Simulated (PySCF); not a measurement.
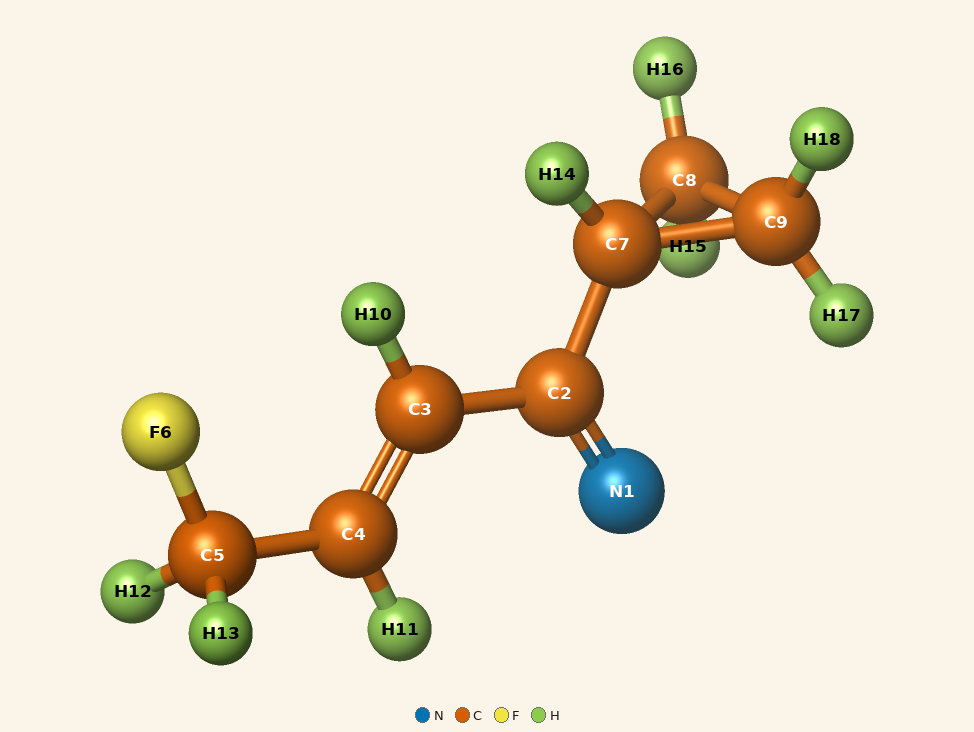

State: neutral, doublet. The computed structure is the end point of a GFN2-xTB optimisation. No frequency run is at hand to confirm it as a minimum. Level of theory: UKS B3LYP, pcH-1 on C F H N, non-relativistic (PySCF 2.14.0). Fermi-contact and spin-dipolar terms alone, no spin-orbit part.

### Which nucleus has the largest dipolar (anisotropic) hyperfine coupling?

14N at N1: principal values −46.7, −34.6, 81.3 MHz.

List the isotropic and dipolar parts for the nuclei with the largest dipolar parts, one of each equivalent set.

```tsv
atom	isotope	a_iso (MHz)	dipolar part (MHz)
N1	14N	22.3	−46.7, −34.6, 81.3
C7	13C	99.2	−9.1, −8.9, 18.0
C2	13C	−58.4	−17.9, 1.0, 16.9
C3	13C	101.4	−10.9, −4.0, 14.9
H11	1H	2.0	−5.7, −5.5, 11.2
C4	13C	−7.1	−9.2, 4.3, 4.8
H17	1H	0.2	−4.8, −4.1, 8.8
H10	1H	10.4	−4.8, −2.8, 7.5
```

The PySCF run behind this (18 atoms in its input) took 2.1 min (wall time) on one thread of Arm Neoverse V2, with a peak memory of 1 GiB. The host was shared with other jobs, which can slow a run.
